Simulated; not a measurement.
# Run report: TiCo, molecular dynamics (part 1 of 5)

TiCo (disordered cell, 16 atoms in the cell), computed with DFT PBE, scalar-relativistic, plane waves, PAW, no spin polarisation.

It belongs to a series of runs on one base structure; here: Langevin dynamics at 1110 K from the last frame before. Figures and captions count atoms from 1; the log counts them from 0 in places.

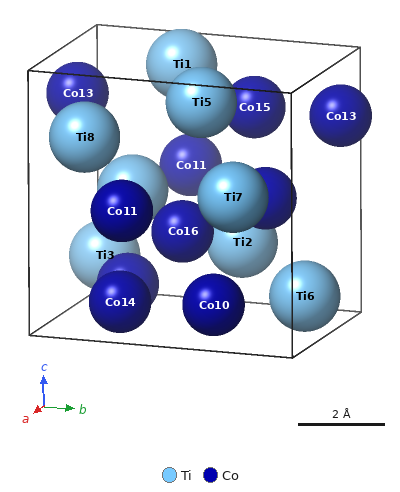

Figure 1. The structure as given in the input (spheres-only view of the cell of the calculation, seen slightly off an axis; atoms are numbered from 1 in the order of the input).

Summary:

```json
{"quantity": "outcome", "value": "finished"}
{"quantity": "mean temperature over the second half", "value": "1115 K"}
{"quantity": "trajectory", "value": "76 steps, 228 fs"}
{"quantity": "ensemble", "value": "nvt_langevin"}
{"quantity": "temperature in the input", "value": "1110.0 K"}
{"quantity": "time step", "value": "3.0 fs"}
{"quantity": "electrons treated", "value": "232"}
{"quantity": "potential energy (free energy of the electrons) (last step)", "value": "−61005.5226 eV"}
{"quantity": "Fermi energy (last step)", "value": "13.659 eV"}
{"quantity": "pressure (without the kinetic term) (last step)", "value": "−6.10 GPa"}
{"quantity": "largest force (length of the vector) (last step)", "value": "1.830 eV/Å"}
{"quantity": "hardware", "value": "2 threads of Arm Neoverse N1, 54 GiB of memory available, shared host"}
{"quantity": "wall time", "value": "5.1 min (CPU time 9.7 min)"}
{"quantity": "peak memory", "value": "0.53 GiB"}
```

Notes:

The k-point mesh is coarse (a preliminary or cheap run), so energies and forces are approximate. Warnings of the run: the SCF threshold is loose for the printed forces; the SCF threshold is looser than advised for the printed stress. The run has no spin polarisation, so a magnetic state may lie lower. So short a trajectory is not equilibrated. The logged temperature at the start can lie below the typed one, since it is counted over all degrees of freedom.

Input file:
```yaml
crystal:
  lattice:
    - [6.211936, -0.023787, 0.057159]
    - [-0.023787, 6.330915, -0.123412]
    - [0.057159, -0.123412, 6.282785]
  atoms:
    - { symbol: Ti, position: [0.1134352145, 0.3509303003, 0.8993270161] }
    - { symbol: Ti, position: [0.2825003973, 0.6224807617, 0.2806436917] }
    - { symbol: Ti, position: [0.0691385203, 0.0432548162, 0.1449999082] }
    - { symbol: Ti, position: [0.3346532996, 0.2205991081, 0.4523793834] }
    - { symbol: Ti, position: [0.6661969357, 0.5703769481, 0.8705823731] }
    - { symbol: Ti, position: [0.5569828961, 0.9314547063, 0.1508864376] }
    - { symbol: Ti, position: [0.9267638256, 0.7579789942, 0.5735970928] }
    - { symbol: Ti, position: [0.7416367671, 0.1458713426, 0.7164372636] }
    - { symbol: Co, position: [0.5457371734, 0.7809243172, 0.5058341597] }
    - { symbol: Co, position: [0.9202689981, 0.6801156194, 0.1595143915] }
    - { symbol: Co, position: [0.962501632, 0.3445167173, 0.4930207182] }
    - { symbol: Co, position: [0.4393424147, 0.2279642756, 0.116178968] }
    - { symbol: Co, position: [0.3177657513, 0.0084099284, 0.7974335416] }
    - { symbol: Co, position: [0.8677397919, 0.3110977448, 0.130602023] }
    - { symbol: Co, position: [0.2942199239, 0.6740409248, 0.7973373669] }
    - { symbol: Co, position: [0.6066597445, 0.4812243625, 0.3654263924] }
  symmetry: { detect: false }
basis:
  ecutwfc: 420
  xc_grid: 1
kpoints:
  mp_grid: { grid: [1, 1, 1], shift: [0.25, 0.25, 0.25] }
hamiltonian:
  xc: pbe
scf:
  occupations: { method: fermi_dirac, width: 0.0957 }
  lower_state_search: "off"
  convergence: { dr2_threshold: 1.0e-05 }
output:
  forces: true
  stress: true
md:
  timestep: 3.0
  n_steps: 76
  ensemble: nvt_langevin
  friction: 0.015
  temperature: 1110.0
  initial_velocities: maxwell_boltzmann
  seed: 35064
```

Launched with:
```bash
dft run input.yaml --threads 2 --pin off --max-ram 5120MiB --backend cpu --events-out ev --progress --plain --runs-dir out
```

The program's output:
```
Warning: scf.convergence.dr2_threshold = 1e-5 eV is looser than this run's default, which is 1e-7 eV or tighter. The error in the forces grows as the threshold's square root, so leave the key out unless less accurate forces are enough
Warning: output.stress: scf.convergence.dr2_threshold = 1e-5 eV is looser than the 1.6e-9 eV advised for a printed stress (1e-10 eV for each atom of the cell: 16). What an SCF threshold leaves in a stress goes as its square root, and in the free energy as the threshold itself, and one threshold admits the most on a small cell: of the crystals measured, under no hybrid functional and no lock of the moments, on runs that ended without the residual-converged pass, on stresses that held no estimate of that error, the worst erred by over 100 MPa in a component at 1e-7 eV an atom and by under 5 at 1e-10. Set scf.convergence.dr2_threshold to 1.6e-9 eV or tighter. The threshold is an SCF's pass mark: one that does not reach it within its budget of iterations ends unconverged, or closes short of it on a stop that the run arms, and scf.convergence.dr2_threshold's page says what that costs each kind of run
Engine: dft, aarch64-unknown-linux-gnu
Pseudopotentials: kind: paw
Pseudopotential: Ti, paw, valence charge 12, recommended cutoff 420 eV (normal), Ti.paw
Pseudopotential: Co, paw, valence charge 17, recommended cutoff 420 eV (normal), Co.paw
Functional definition: PBE
  parameter kappa = 0.804
  parameter beta = 0.06672455060314922
  exchange = pbe_x(kappa = kappa, mu = beta*pi^2/3)
  correlation = pbe_c(beta = beta)
Crystal: 16 atoms, lattice volume = 246.966 Å³
Basis set: ecut = 420 eV, 4837 PW (Γ)
Bands: 140, of which v1, the nominal top of the filled ones, is band 116 counted from 1 (115 counted from 0)
Symmetry: 1 space group operations
k-points: 1
Non-local potential: Ti, projectors of the file, l = 0: 3, l = 1: 2, l = 2: 3, l = 3: 1
Non-local potential: Co, projectors of the file, l = 0: 3, l = 1: 2, l = 2: 3, l = 3: 1
PAW form: soft (Blöchl's): semilocal exchange-correlation on the pseudo side does not see the compensation charge
PAW one-centre angular grid: Ti, 590 points (default); XC on 64 Gauss nodes
PAW one-centre angular grid: Co, 590 points (default); XC on 64 Gauss nodes
Initial density: superposition of atomic densities (neutral atoms: chi_scale 0, normalization atom), corrected by the library's trained network
Initial wavefunctions: pseudopotential atomic-orbital guess
Functional: x = pbe(κ = 0.804, μ = 0.2195149727645171), c = pbe(β = 0.06672455060314922)
SCF iter   1: F=—  HF=-61003.460429 eV  |F-HF|=—  |Δ(HF+E_count)|=         —  Δρ=1.80e-2  dr2=7.49e-1  ethr=1.77e-3  ⟨swp⟩=4.0  Hψ=466  notcnv=0
preconditioner: auto → Kerker (q_TF=auto, 2.700 Å⁻¹)  [metal: Δε(μ)=0.039 eV  Ē_g=3.187 eV  σ=0.096 eV  W_gap=0.10  n_scr=80 (ndim 8)  ℏωp=24.1 eV  f_vac=0.000  D(μ)=24.76/eV (n_scr^D=326)]
SCF iter   2: F=—  HF=-61003.413548 eV  |F-HF|=—  |Δ(HF+E_count)|=   4.69e-2  Δρ=6.45e-3  dr2=1.24e-1  ethr=3.23e-4  ⟨swp⟩=1.0  Hψ=161  notcnv=0
SCF iter   3: F=—  HF=-61003.404041 eV  |F-HF|=—  |Δ(HF+E_count)|=   9.51e-3  Δρ=1.95e-3  dr2=1.30e-2  ethr=5.33e-5  ⟨swp⟩=1.0  Hψ=140  notcnv=0
SCF iter   4: F=—  HF=-61003.403279 eV  |F-HF|=—  |Δ(HF+E_count)|=   7.62e-4  Δρ=7.79e-4  dr2=1.29e-3  ethr=5.61e-6  ⟨swp⟩=2.0  Hψ=194  notcnv=0
SCF iter   5: F=—  HF=-61003.403165 eV  |F-HF|=—  |Δ(HF+E_count)|=   1.14e-4  Δρ=2.81e-4  dr2=1.69e-4  ethr=5.56e-7  ⟨swp⟩=3.0  Hψ=255  notcnv=0
SCF iter   6: F=—  HF=-61003.403145 eV  |F-HF|=—  |Δ(HF+E_count)|=   1.98e-5  Δρ=1.18e-4  dr2=3.11e-5  ethr=7.27e-8  ⟨swp⟩=2.0  Hψ=178  notcnv=0
SCF iter   7: F=-61003.403138 eV  HF=-61003.403143 eV  |F-HF|=4.83e-6  |Δ(HF+E_count)|=   1.64e-6  Δρ=4.77e-5  dr2=6.32e-6  ethr=4.31e-9  ⟨swp⟩=4.0  Hψ=428  notcnv=0
SCF 1 converged in 7 iterations: F = -61003.403138 eV  dr2 = 6.32e-6
  greatest PAW one-centre occupation: 1.000 electrons in one spin orbital (limit 2), on the Co atom at site 11 (counted from 0), in its partial waves of l = 1
md step     0: t =     0.00 fs  T =  1040.6 K  F+E_penalty+E_count = -61003.40313836 eV  E_kin = 2.152179 eV  P_inst = -2.3293 GPa  (7 SCF iters)
Initial density: handed on by an earlier stage of this run
Initial wavefunctions: those handed on with the density
iter 1 solved again at ethr=9.44e-5 eV; its pass at ethr=3.10e-3 eV (dr2=2.19e-1 eV) is discarded
SCF iter   1: F=—  HF=-61003.281867 eV  |F-HF|=—  |Δ(HF+E_count)|=         —  Δρ=7.89e-3  dr2=2.21e-1  ethr=9.44e-5  ⟨swp⟩=1.0  Hψ=637  notcnv=0
preconditioner: auto → Kerker (q_TF=auto, 2.700 Å⁻¹)  [metal: Δε(μ)=0.042 eV  Ē_g=3.165 eV  σ=0.096 eV  W_gap=0.11  n_scr=80 (ndim 8)  ℏωp=24.1 eV  f_vac=0.000  D(μ)=25.51/eV (n_scr^D=348)]
SCF iter   2: F=—  HF=-61003.270663 eV  |F-HF|=—  |Δ(HF+E_count)|=   1.12e-2  Δρ=3.30e-3  dr2=5.25e-2  ethr=9.44e-5  ⟨swp⟩=1.0  Hψ=140  notcnv=0
SCF iter   3: F=—  HF=-61003.265696 eV  |F-HF|=—  |Δ(HF+E_count)|=   4.97e-3  Δρ=8.16e-4  dr2=3.87e-3  ethr=2.26e-5  ⟨swp⟩=1.0  Hψ=140  notcnv=0
SCF iter   4: F=—  HF=-61003.265130 eV  |F-HF|=—  |Δ(HF+E_count)|=   5.66e-4  Δρ=3.87e-4  dr2=3.19e-4  ethr=1.67e-6  ⟨swp⟩=2.0  Hψ=192  notcnv=0
SCF iter   5: F=—  HF=-61003.265103 eV  |F-HF|=—  |Δ(HF+E_count)|=   2.72e-5  Δρ=1.32e-4  dr2=4.32e-5  ethr=1.37e-7  ⟨swp⟩=3.0  Hψ=258  notcnv=0
SCF iter   6: F=-61003.265090 eV  HF=-61003.265097 eV  |F-HF|=7.26e-6  |Δ(HF+E_count)|=   5.81e-6  Δρ=5.98e-5  dr2=9.72e-6  ethr=4.31e-9  ⟨swp⟩=4.0  Hψ=493  notcnv=0
SCF 2 converged in 6 iterations: F = -61003.265090 eV  dr2 = 9.72e-6
md step     1: t =     3.00 fs  T =  1182.2 K  F+E_penalty+E_count = -61003.26508982 eV  E_kin = 2.445058 eV  P_inst = -1.9926 GPa  (6 SCF iters)
[... from here on the SCF iterations and repeated set-up lines of each step are left out, up to the last step ...]
SCF 3 converged in 7 iterations: F = -61003.197472 eV  dr2 = 1.94e-6
md step     2: t =     6.00 fs  T =  1150.4 K  F+E_penalty+E_count = -61003.19747210 eV  E_kin = 2.379275 eV  P_inst = -1.9703 GPa  (7 SCF iters)
SCF 4 converged in 7 iterations: F = -61003.190237 eV  dr2 = 1.58e-6
md step     3: t =     9.00 fs  T =  1135.5 K  F+E_penalty+E_count = -61003.19023715 eV  E_kin = 2.348457 eV  P_inst = -2.0579 GPa  (7 SCF iters)
SCF 5 converged in 7 iterations: F = -61003.254025 eV  dr2 = 1.52e-6
md step     4: t =    12.00 fs  T =  1112.5 K  F+E_penalty+E_count = -61003.25402506 eV  E_kin = 2.300916 eV  P_inst = -2.2796 GPa  (7 SCF iters)
SCF 6 converged in 4 iterations: F = -61003.388417 eV  dr2 = 9.16e-6
md step     5: t =    15.00 fs  T =  1314.0 K  F+E_penalty+E_count = -61003.38841742 eV  E_kin = 2.717498 eV  P_inst = -2.4029 GPa  (4 SCF iters)
SCF 7 converged in 5 iterations: F = -61003.570595 eV  dr2 = 2.35e-6
md step     6: t =    18.00 fs  T =  1459.5 K  F+E_penalty+E_count = -61003.57059523 eV  E_kin = 3.018516 eV  P_inst = -2.6375 GPa  (5 SCF iters)
SCF 8 converged in 4 iterations: F = -61003.787980 eV  dr2 = 9.92e-6
md step     7: t =    21.00 fs  T =  1423.2 K  F+E_penalty+E_count = -61003.78797993 eV  E_kin = 2.943356 eV  P_inst = -3.0778 GPa  (4 SCF iters)
SCF 9 converged in 5 iterations: F = -61004.005238 eV  dr2 = 1.57e-6
md step     8: t =    24.00 fs  T =  1402.2 K  F+E_penalty+E_count = -61004.00523850 eV  E_kin = 2.899982 eV  P_inst = -3.4889 GPa  (5 SCF iters)
SCF 10 converged in 4 iterations: F = -61004.168049 eV  dr2 = 7.35e-6
md step     9: t =    27.00 fs  T =  1476.4 K  F+E_penalty+E_count = -61004.16804920 eV  E_kin = 3.053520 eV  P_inst = -3.7157 GPa  (4 SCF iters)
SCF 11 converged in 7 iterations: F = -61004.264073 eV  dr2 = 1.37e-6
md step    10: t =    30.00 fs  T =  1667.5 K  F+E_penalty+E_count = -61004.26407269 eV  E_kin = 3.448627 eV  P_inst = -3.7356 GPa  (7 SCF iters)
SCF 12 converged in 4 iterations: F = -61004.306567 eV  dr2 = 7.96e-6
md step    11: t =    33.00 fs  T =  1492.5 K  F+E_penalty+E_count = -61004.30656659 eV  E_kin = 3.086724 eV  P_inst = -3.9584 GPa  (4 SCF iters)
SCF 13 converged in 5 iterations: F = -61004.321362 eV  dr2 = 1.60e-6
md step    12: t =    36.00 fs  T =  1509.0 K  F+E_penalty+E_count = -61004.32136159 eV  E_kin = 3.120929 eV  P_inst = -3.9311 GPa  (5 SCF iters)
SCF 14 converged in 5 iterations: F = -61004.312918 eV  dr2 = 4.11e-6
md step    13: t =    39.00 fs  T =  1481.3 K  F+E_penalty+E_count = -61004.31291817 eV  E_kin = 3.063566 eV  P_inst = -3.9110 GPa  (5 SCF iters)
SCF 15 converged in 5 iterations: F = -61004.275713 eV  dr2 = 1.42e-6
md step    14: t =    42.00 fs  T =  1432.1 K  F+E_penalty+E_count = -61004.27571333 eV  E_kin = 2.961749 eV  P_inst = -3.8253 GPa  (5 SCF iters)
SCF 16 converged in 4 iterations: F = -61004.226538 eV  dr2 = 9.99e-6
md step    15: t =    45.00 fs  T =  1408.9 K  F+E_penalty+E_count = -61004.22653793 eV  E_kin = 2.913743 eV  P_inst = -3.6724 GPa  (4 SCF iters)
SCF 17 converged in 5 iterations: F = -61004.186933 eV  dr2 = 2.22e-6
md step    16: t =    48.00 fs  T =  1374.2 K  F+E_penalty+E_count = -61004.18693344 eV  E_kin = 2.841975 eV  P_inst = -3.5572 GPa  (5 SCF iters)
SCF 18 converged in 5 iterations: F = -61004.161280 eV  dr2 = 9.03e-6
md step    17: t =    51.00 fs  T =  1406.5 K  F+E_penalty+E_count = -61004.16127995 eV  E_kin = 2.908946 eV  P_inst = -3.3844 GPa  (5 SCF iters)
SCF 19 converged in 5 iterations: F = -61004.183877 eV  dr2 = 1.95e-6
md step    18: t =    54.00 fs  T =  1417.4 K  F+E_penalty+E_count = -61004.18387749 eV  E_kin = 2.931363 eV  P_inst = -3.2869 GPa  (5 SCF iters)
SCF 20 converged in 5 iterations: F = -61004.269968 eV  dr2 = 1.12e-6
md step    19: t =    57.00 fs  T =  1428.1 K  F+E_penalty+E_count = -61004.26996775 eV  E_kin = 2.953439 eV  P_inst = -3.3203 GPa  (5 SCF iters)
SCF 21 converged in 6 iterations: F = -61004.403634 eV  dr2 = 4.42e-6
md step    20: t =    60.00 fs  T =  1410.3 K  F+E_penalty+E_count = -61004.40363417 eV  E_kin = 2.916788 eV  P_inst = -3.4576 GPa  (6 SCF iters)
SCF 22 converged in 4 iterations: F = -61004.569897 eV  dr2 = 4.75e-6
md step    21: t =    63.00 fs  T =  1320.6 K  F+E_penalty+E_count = -61004.56989739 eV  E_kin = 2.731175 eV  P_inst = -3.7072 GPa  (4 SCF iters)
SCF 23 converged in 4 iterations: F = -61004.740048 eV  dr2 = 4.52e-6
md step    22: t =    66.00 fs  T =  1477.9 K  F+E_penalty+E_count = -61004.74004775 eV  E_kin = 3.056508 eV  P_inst = -3.7526 GPa  (4 SCF iters)
SCF 24 converged in 4 iterations: F = -61004.913946 eV  dr2 = 9.95e-6
md step    23: t =    69.00 fs  T =  1548.0 K  F+E_penalty+E_count = -61004.91394569 eV  E_kin = 3.201424 eV  P_inst = -3.9039 GPa  (4 SCF iters)
SCF 25 converged in 5 iterations: F = -61005.083348 eV  dr2 = 4.24e-6
md step    24: t =    72.00 fs  T =  1686.4 K  F+E_penalty+E_count = -61005.08334787 eV  E_kin = 3.487752 eV  P_inst = -4.0249 GPa  (5 SCF iters)
SCF 26 converged in 5 iterations: F = -61005.215339 eV  dr2 = 2.37e-6
md step    25: t =    75.00 fs  T =  1795.0 K  F+E_penalty+E_count = -61005.21533938 eV  E_kin = 3.712272 eV  P_inst = -4.1095 GPa  (5 SCF iters)
SCF 27 converged in 4 iterations: F = -61005.302887 eV  dr2 = 9.07e-6
md step    26: t =    78.00 fs  T =  1800.3 K  F+E_penalty+E_count = -61005.30288736 eV  E_kin = 3.723254 eV  P_inst = -4.2019 GPa  (4 SCF iters)
SCF 28 converged in 5 iterations: F = -61005.368923 eV  dr2 = 1.40e-6
md step    27: t =    81.00 fs  T =  1989.8 K  F+E_penalty+E_count = -61005.36892305 eV  E_kin = 4.115160 eV  P_inst = -4.1260 GPa  (5 SCF iters)
SCF 29 converged in 5 iterations: F = -61005.413298 eV  dr2 = 1.57e-6
md step    28: t =    84.00 fs  T =  1972.9 K  F+E_penalty+E_count = -61005.41329807 eV  E_kin = 4.080332 eV  P_inst = -4.2199 GPa  (5 SCF iters)
SCF 30 converged in 5 iterations: F = -61005.422917 eV  dr2 = 1.75e-6
md step    29: t =    87.00 fs  T =  1847.0 K  F+E_penalty+E_count = -61005.42291678 eV  E_kin = 3.819900 eV  P_inst = -4.3249 GPa  (5 SCF iters)
SCF 31 converged in 7 iterations: F = -61005.410533 eV  dr2 = 1.56e-6
md step    30: t =    90.00 fs  T =  1778.8 K  F+E_penalty+E_count = -61005.41053279 eV  E_kin = 3.678836 eV  P_inst = -4.3126 GPa  (7 SCF iters)
SCF 32 converged in 5 iterations: F = -61005.379792 eV  dr2 = 1.88e-6
md step    31: t =    93.00 fs  T =  1748.2 K  F+E_penalty+E_count = -61005.37979245 eV  E_kin = 3.615653 eV  P_inst = -4.2238 GPa  (5 SCF iters)
SCF 33 converged in 5 iterations: F = -61005.315530 eV  dr2 = 1.59e-6
md step    32: t =    96.00 fs  T =  1680.9 K  F+E_penalty+E_count = -61005.31552977 eV  E_kin = 3.476298 eV  P_inst = -4.0820 GPa  (5 SCF iters)
SCF 34 converged in 5 iterations: F = -61005.242794 eV  dr2 = 2.64e-6
md step    33: t =    99.00 fs  T =  1607.6 K  F+E_penalty+E_count = -61005.24279409 eV  E_kin = 3.324877 eV  P_inst = -3.9066 GPa  (5 SCF iters)
SCF 35 converged in 5 iterations: F = -61005.201557 eV  dr2 = 3.35e-6
md step    34: t =   102.00 fs  T =  1678.5 K  F+E_penalty+E_count = -61005.20155688 eV  E_kin = 3.471498 eV  P_inst = -3.6615 GPa  (5 SCF iters)
SCF 36 converged in 4 iterations: F = -61005.176541 eV  dr2 = 9.53e-6
md step    35: t =   105.00 fs  T =  1646.0 K  F+E_penalty+E_count = -61005.17654127 eV  E_kin = 3.404176 eV  P_inst = -3.5547 GPa  (4 SCF iters)
SCF 37 converged in 4 iterations: F = -61005.154875 eV  dr2 = 5.10e-6
md step    36: t =   108.00 fs  T =  1438.0 K  F+E_penalty+E_count = -61005.15487534 eV  E_kin = 2.973999 eV  P_inst = -3.6370 GPa  (4 SCF iters)
SCF 38 converged in 5 iterations: F = -61005.149358 eV  dr2 = 4.15e-6
md step    37: t =   111.00 fs  T =  1473.0 K  F+E_penalty+E_count = -61005.14935823 eV  E_kin = 3.046442 eV  P_inst = -3.5684 GPa  (5 SCF iters)
SCF 39 converged in 5 iterations: F = -61005.166730 eV  dr2 = 2.25e-6
md step    38: t =   114.00 fs  T =  1417.9 K  F+E_penalty+E_count = -61005.16672962 eV  E_kin = 2.932467 eV  P_inst = -3.6653 GPa  (5 SCF iters)
SCF 40 converged in 4 iterations: F = -61005.200797 eV  dr2 = 6.06e-6
md step    39: t =   117.00 fs  T =  1321.8 K  F+E_penalty+E_count = -61005.20079739 eV  E_kin = 2.733626 eV  P_inst = -3.8685 GPa  (4 SCF iters)
SCF 41 converged in 6 iterations: F = -61005.253369 eV  dr2 = 9.77e-6
md step    40: t =   120.00 fs  T =  1319.4 K  F+E_penalty+E_count = -61005.25336855 eV  E_kin = 2.728672 eV  P_inst = -4.0803 GPa  (6 SCF iters)
SCF 42 converged in 5 iterations: F = -61005.312952 eV  dr2 = 1.60e-6
md step    41: t =   123.00 fs  T =  1385.5 K  F+E_penalty+E_count = -61005.31295155 eV  E_kin = 2.865346 eV  P_inst = -4.3033 GPa  (5 SCF iters)
SCF 43 converged in 5 iterations: F = -61005.362007 eV  dr2 = 2.14e-6
```
